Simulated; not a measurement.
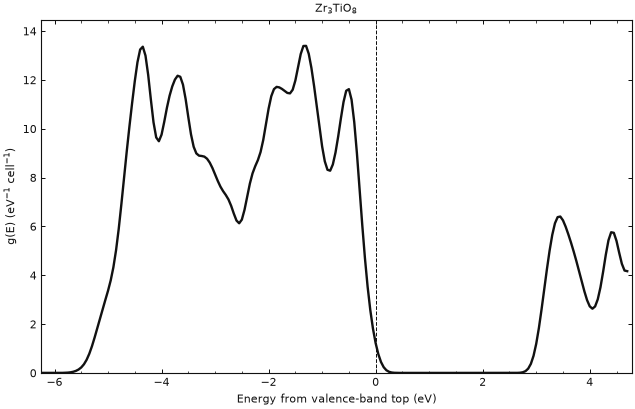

Density of states. Energies are counted from the top of the valence band. The curve is built from the levels of the k mesh with Gaussians 0.3 eV wide, which also blur the band edges.

Structure: Zr3TiO8, space group Pmm2, 12 atoms in the cell, tetragonal host type.

Method: DFT, r2SCAN, plane waves, PAW, no spin polarisation, 8×4×6 k mesh, 500 eV cutoff.

> Is there a gap at the Fermi level, and how wide?

There is a gap; over the k points computed it is 3.05 eV (indirect; the smallest direct gap is 3.20 eV).

> How wide is the upper valence band?

The upper group of valence states starts about 5.5 eV under the valence-band top, with a gap beneath it; it holds about 48 electrons a cell.

Time and hardware: the r2SCAN single point behind this (12 atoms in its input) took 16 s (wall time) on one NVIDIA H100 GPU, with 2 threads of AMD EPYC 7R13 (Zen 3). The machine was shared, and the program was a development build.
